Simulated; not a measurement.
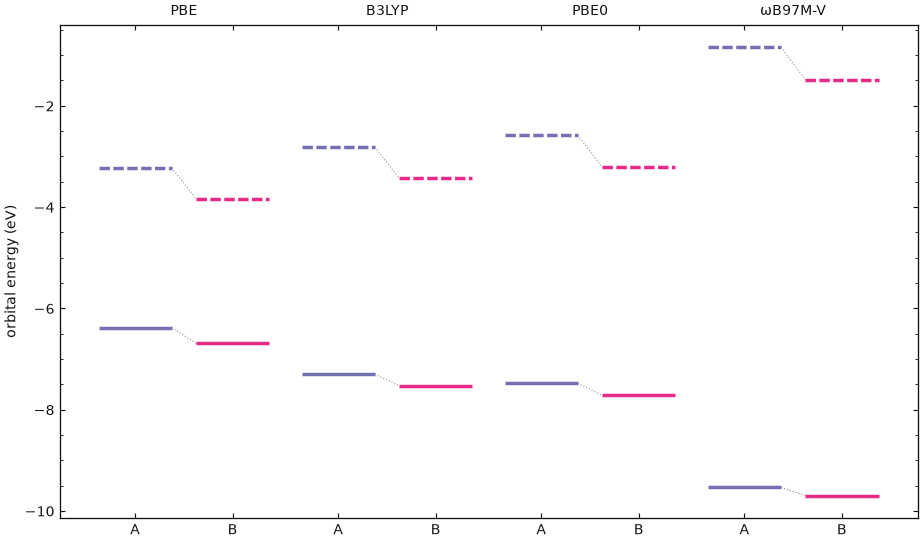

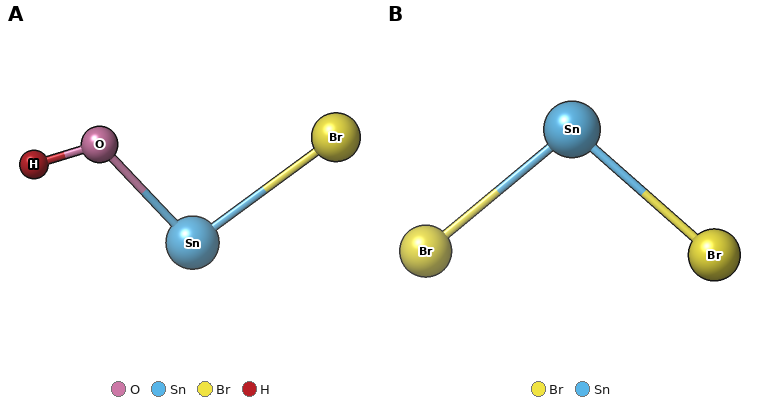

One change: A, SnHOBr (SMILES [OH][Sn][Br]), becomes B, SnBr₂ (SMILES [Br][Sn][Br]). OH on Sn is replaced by Br. HOMO (solid) and LUMO (dashed) computed in def2-TZVPP at PBE0-D4/def2-TZVP geometries, both minima by their frequencies, gas phase.

**What does the change do to HOMO and LUMO?**

PBE: the HOMO falls by 0.31 eV, the LUMO falls by 0.61 eV, and the separation goes from 3.15 to 2.85 eV. B3LYP: the HOMO falls by 0.23 eV, the LUMO falls by 0.61 eV, and the separation goes from 4.49 to 4.10 eV. PBE0: the HOMO falls by 0.24 eV, the LUMO falls by 0.63 eV, and the separation goes from 4.90 to 4.50 eV. ωB97M-V: the HOMO falls by 0.17 eV, the LUMO falls by 0.64 eV, and the separation goes from 8.69 to 8.21 eV.

**Do the functionals agree on the effect?**

They agree on the direction for both levels; the HOMO shift lies between −0.31 and −0.17 eV and the LUMO shift between −0.64 and −0.61 eV, while the separations themselves differ by up to 5.5 eV between functionals.

Note: core potentials past krypton; spin-orbit coupling is left out, and with Sn it can shift these values.
